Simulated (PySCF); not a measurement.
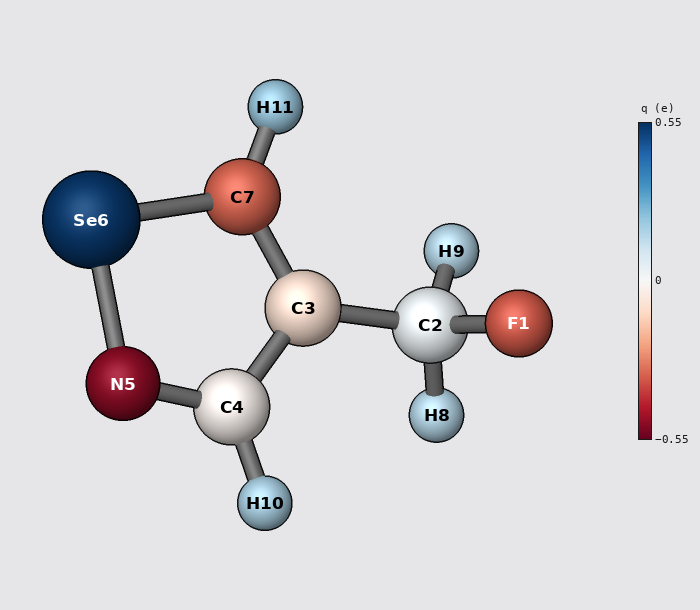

Atoms are coloured by their IAO charges. The geometry was computed by an optimisation with PBE0-D3(BJ)/def2-SVP. No frequency run is at hand to confirm it as a minimum. Properties computed with PBE0/pcSseg-1 in methanol (IEF-PCM) (PySCF 2.14.0).

List the IAO charges.

| atom | value (e) |
| --- | --- |
| F1 | −0.34 |
| C2 | 0.03 |
| C3 | −0.08 |
| C4 | −0.02 |
| N5 | −0.49 |
| Se6 | 0.54 |
| C7 | −0.32 |
| H8 | 0.16 |
| H9 | 0.16 |
| H10 | 0.18 |
| H11 | 0.20 |

Timing: the PBE0/pcSseg-1 NMR shielding run behind this (11 atoms in its input) took 29 s of wall time on one thread (processor not recorded).
